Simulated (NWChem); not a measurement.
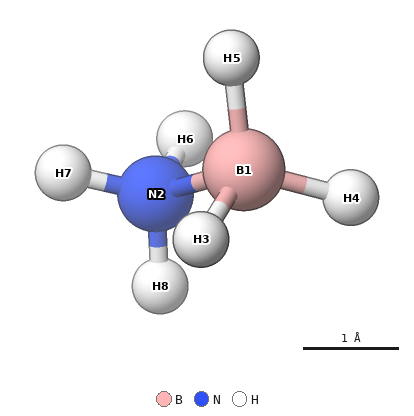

*The structure as given in the input (ball-and-stick view, seen at a tilt; atoms are numbered from 1 in the order of the input).*

## Single-point calculation of BNH6

The run: single-point calculation of BNH6, SMILES [BH3-][NH3+]. Method and program: M06-2X/pcseg-1, RKS, dispersion D3(0) (NWChem 7.3.0).

The input:
```
start job
title "BH6N M06-2X"
memory total 2200 mb
charge 0
geometry units angstrom noautosym nocenter noautoz
 B       -0.202830       0.257950      -0.768420
 N        0.194970      -0.247950       0.738680
 H       -0.089730      -0.721250      -1.474020
 H       -1.344120       0.656850      -0.680220
 H        0.592880       1.133750      -1.031420
 H        0.129270       0.514150       1.405680
 H        1.145080      -0.604150       0.762280
 H       -0.425520      -0.989350       1.047480
end
basis spherical bse
 * library pcseg-1
end
dft
 xc m06-2x
 disp vdw 3
 grid fine
 convergence energy 1e-08
 iterations 100
 mulliken
 print low
end
task dft
```

Hardware: 1 thread of AMD EPYC (Zen 5), 16 GiB of memory available, shared host.

Run as:
```bash
nwchem job.nw > job.out
```

Output:
```
Northwest Computational Chemistry Package (NWChem) 7.3.0
             --------------------------------------------------------

           Job information
           ---------------

    nwchem branch   = 7.3.0
    use scalapack   = T
    input           = job.nw
    prefix          = job.
    data base       = ./job.db
    status          = startup
    nproc           =        1

           Memory information
           ------------------

    heap     =     72089596 doubles =      550.0 Mbytes
    stack    =     72089601 doubles =      550.0 Mbytes
    global   =    144179200 doubles =     1100.0 Mbytes (distinct from heap & stack)
    total    =    288358397 doubles =     2200.0 Mbytes
    verify   = yes
    hardfail = no

           Directory information
           ---------------------

  0 permanent = .
  0 scratch   = .

                                NWChem Input Module
                                -------------------

                                    BH6N M06-2X
                                    -----------

 Scaling coordinates for geometry "geometry" by  1.889725989
 (inverse scale =  0.529177249)

                             Geometry "geometry" -> ""
                             -------------------------

 Output coordinates in angstroms (scale by  1.889725989 to convert to a.u.)

  No.       Tag          Charge          X              Y              Z
 ---- ---------------- ---------- -------------- -------------- --------------
    1 B                    5.0000    -0.20283000     0.25795000    -0.76842000
    2 N                    7.0000     0.19497000    -0.24795000     0.73868000
    3 H                    1.0000    -0.08973000    -0.72125000    -1.47402000
    4 H                    1.0000    -1.34412000     0.65685000    -0.68022000
    5 H                    1.0000     0.59288000     1.13375000    -1.03142000
    6 H                    1.0000     0.12927000     0.51415000     1.40568000
    7 H                    1.0000     1.14508000    -0.60415000     0.76228000
    8 H                    1.0000    -0.42552000    -0.98935000     1.04748000

      Atomic Mass
      -----------

      B                 11.009310
      N                 14.003070
      H                  1.007825

 Effective nuclear repulsion energy (a.u.)      40.7545598617

            Nuclear Dipole moment (a.u.)
            ----------------------------
        X                 Y               Z
 ---------------- ---------------- ----------------
     0.6774667669    -0.8615260782     2.5670793719

            XYZ format geometry
            -------------------
     8
 geometry
 B                    -0.20283000     0.25795000    -0.76842000
 N                     0.19497000    -0.24795000     0.73868000
 H                    -0.08973000    -0.72125000    -1.47402000
 H                    -1.34412000     0.65685000    -0.68022000
 H                     0.59288000     1.13375000    -1.03142000
 H                     0.12927000     0.51415000     1.40568000
 H                     1.14508000    -0.60415000     0.76228000
 H                    -0.42552000    -0.98935000     1.04748000

 ==============================================================================
                                internuclear distances
 ------------------------------------------------------------------------------
       center one      |      center two      | atomic units |  angstroms
 ------------------------------------------------------------------------------
    2 N                |   1 B                |     3.09680  |     1.63876
    3 H                |   1 B                |     2.29078  |     1.21223
    4 H                |   1 B                |     2.29074  |     1.21221
    5 H                |   1 B                |     2.29066  |     1.21217
    6 H                |   2 N                |     1.91786  |     1.01489
    7 H                |   2 N                |     1.91800  |     1.01496
    8 H                |   2 N                |     1.91790  |     1.01491
 ------------------------------------------------------------------------------
                         number of included internuclear distances:          7
 ==============================================================================

 ==============================================================================
                                 internuclear angles
 ------------------------------------------------------------------------------
        center 1       |       center 2       |       center 3       |  degrees
 ------------------------------------------------------------------------------
    2 N                |   1 B                |   3 H                |   105.27
    2 N                |   1 B                |   4 H                |   105.26
    2 N                |   1 B                |   5 H                |   105.26
    3 H                |   1 B                |   4 H                |   113.33
    3 H                |   1 B                |   5 H                |   113.33
    4 H                |   1 B                |   5 H                |   113.33
    1 B                |   2 N                |   6 H                |   110.91
    1 B                |   2 N                |   7 H                |   110.91
    1 B                |   2 N                |   8 H                |   110.91
    6 H                |   2 N                |   7 H                |   107.99
    6 H                |   2 N                |   8 H                |   108.00
    7 H                |   2 N                |   8 H                |   107.99
 ------------------------------------------------------------------------------
                            number of included internuclear angles:         12
 ==============================================================================

 Summary of "ao basis" -> "" (spherical)
 ------------------------------------------------------------------------------
       Tag                 Description            Shells   Functions and Types
 ---------------- ------------------------------  ------  ---------------------
 *                          pcseg-1                   on all atoms

                                 NWChem DFT Module
                                 -----------------

                                    BH6N M06-2X

                      Basis "ao basis" -> "ao basis" (spherical)
                      -----
  [basis functions not shown]

 Summary of "ao basis" -> "ao basis" (spherical)
 ------------------------------------------------------------------------------
       Tag                 Description            Shells   Functions and Types
 ---------------- ------------------------------  ------  ---------------------
 B                          pcseg-1                  6       14   3s2p1d
 N                          pcseg-1                  6       14   3s2p1d
 H                          pcseg-1                  3        5   2s1p

  Caching 1-el integrals
   Time after variat. SCF:      0.1

     ---------------------------------------------
      Total Density - Mulliken Population Analysis
     ---------------------------------------------

    Atom       Charge   Shell Charges
 -----------   ------   -------------------------------------------------------
    1 B    5     5.29   2.00  0.73  0.42  1.59  0.51  0.04
    2 N    7     7.45   2.00  0.84  0.58  2.50  1.52  0.01
    3 H    1     1.06   0.78  0.27  0.01
    4 H    1     1.06   0.78  0.27  0.01
    5 H    1     1.06   0.78  0.27  0.01
    6 H    1     0.70   0.60  0.06  0.03
    7 H    1     0.70   0.60  0.06  0.03
    8 H    1     0.70   0.60  0.06  0.03
   Time prior to 1st pass:      0.1

           Memory utilization after 1st SCF pass:
           Heap Space remaining (MW):       37.22            37217276
          Stack Space remaining (MW):       72.09            72089076

   convergence    iter        energy       DeltaE   RMS-Dens  Diis-err    time
 ---------------- ----- ----------------- --------- --------- ---------  ------
 d= 0,ls=0.0,diis     1    -83.1150124386 -1.24D+02  7.16D-03  1.72D-01     0.6
 d= 0,ls=0.0,diis     2    -83.1423724892 -2.74D-02  1.92D-03  1.65D-02     1.0
 d= 0,ls=0.0,diis     3    -83.1439848588 -1.61D-03  5.99D-04  3.41D-03     1.4
 d= 0,ls=0.0,diis     4    -83.1444075671 -4.23D-04  1.44D-04  1.77D-04     1.9
 d= 0,ls=0.0,diis     5    -83.1444246745 -1.71D-05  5.61D-05  2.00D-05     2.4
  Resetting Diis
 d= 0,ls=0.0,diis     6    -83.1444271250 -2.45D-06  9.21D-06  2.49D-07     2.8
 d= 0,ls=0.0,diis     7    -83.1444271681 -4.31D-08  1.45D-06  1.65D-09     3.3
 d= 0,ls=0.0,diis     8    -83.1444271686 -4.44D-10  3.26D-07  2.41D-10     3.7

         Total DFT energy =      -83.144427168551
      One electron energy =     -191.003039429638
           Coulomb energy =       80.256219824771
    Exchange-Corr. energy =      -13.152157378485
 Nuclear repulsion energy =       40.754559861743

    Dispersion correction =       -0.000010046942

 Numeric. integr. density =       17.999999242636

     Total iterative time =      3.7s

     ---------------------------------------------
      Total Density - Mulliken Population Analysis
     ---------------------------------------------

    Atom       Charge   Shell Charges
 -----------   ------   -------------------------------------------------------
    1 B    5     5.06   2.00  0.59  0.30  1.65  0.48  0.03
    2 N    7     7.34   2.00  0.83  0.58  2.52  1.39  0.02
    3 H    1     1.09   0.78  0.30  0.01
    4 H    1     1.09   0.78  0.30  0.01
    5 H    1     1.09   0.78  0.30  0.01
    6 H    1     0.77   0.71  0.03  0.03
    7 H    1     0.77   0.71  0.03  0.03
    8 H    1     0.77   0.71  0.03  0.03

     -------------------------------------------
      Total Density - Lowdin Population Analysis
     -------------------------------------------

    Atom       Charge   Shell Charges
 -----------   ------   -------------------------------------------------------
    1 B    5     5.29   1.98  0.45  0.33  1.60  0.85  0.09
    2 N    7     6.99   1.99  0.65  0.46  2.31  1.54  0.05
    3 H    1     1.06   0.69  0.35  0.02
    4 H    1     1.06   0.69  0.35  0.02
    5 H    1     1.06   0.69  0.35  0.02
    6 H    1     0.84   0.61  0.15  0.09
    7 H    1     0.84   0.61  0.15  0.09
    8 H    1     0.84   0.61  0.15  0.09

 Task  times  cpu:        3.7s     wall:        3.7s
 Total times  cpu:        3.8s     wall:        3.8s
```

Key numbers:

- outcome: converged
- total energy: −83.144427 hartree
- dispersion energy: −0.000010 hartree
- wall time: 4.5 s
- peak memory: 0.13 GiB
